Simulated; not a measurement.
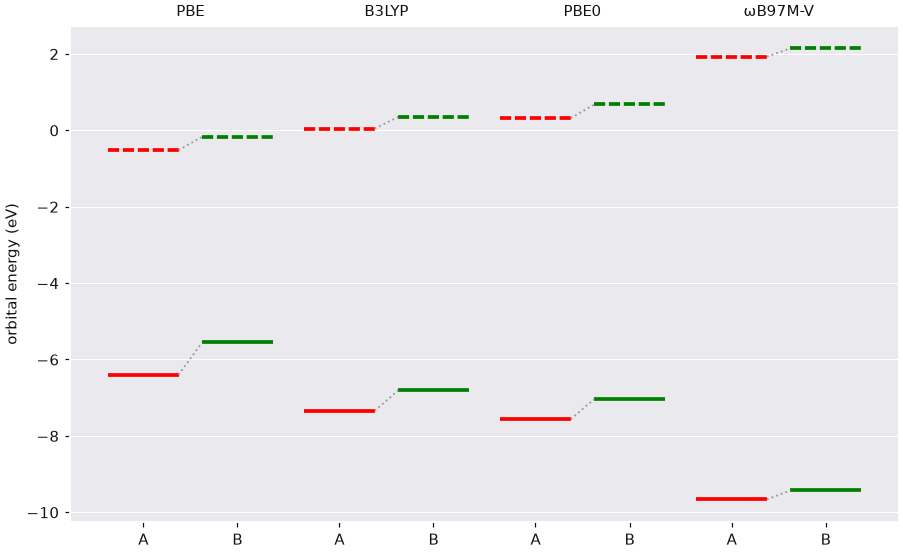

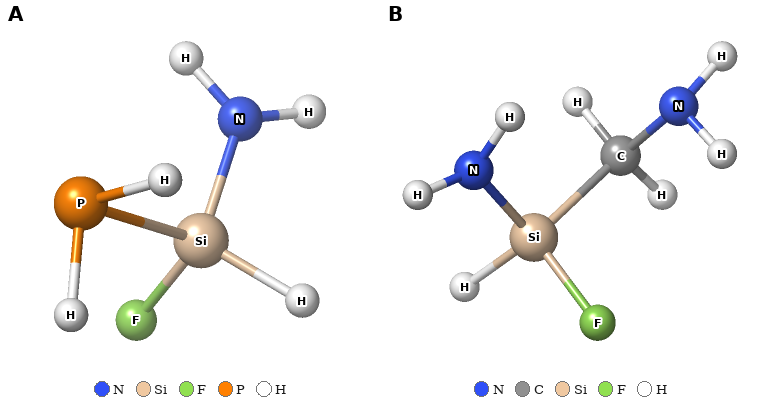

One change: A, SiPNH₅F (SMILES N[Si@H](F)P), becomes B, CH₇FN₂Si (SMILES NC[Si@H](N)F). PH₂ on Si is replaced by CH₄N (bound through C). HOMO (solid) and LUMO (dashed) computed in def2-TZVPP at PBE0-D4/def2-TZVP geometries, both minima by their frequencies, gas phase. Empty levels above zero depend strongly on the basis.

> What does the change do to HOMO and LUMO?

PBE: the HOMO rises by 0.85 eV, the LUMO rises by 0.35 eV, and the separation goes from 5.88 to 5.38 eV. B3LYP: the HOMO rises by 0.54 eV, the LUMO rises by 0.30 eV, and the separation goes from 7.39 to 7.16 eV. PBE0: the HOMO rises by 0.53 eV, the LUMO rises by 0.36 eV, and the separation goes from 7.88 to 7.71 eV. ωB97M-V: the HOMO rises by 0.23 eV, the LUMO rises by 0.21 eV, and the separation goes from 11.59 to 11.57 eV.

> Do the functionals agree on the effect?

They agree on the direction for both levels; the HOMO shift lies between 0.23 and 0.85 eV and the LUMO shift between 0.21 and 0.36 eV, while the separations themselves differ by up to 6.2 eV between functionals.

Note: one conformer of each flexible molecule.
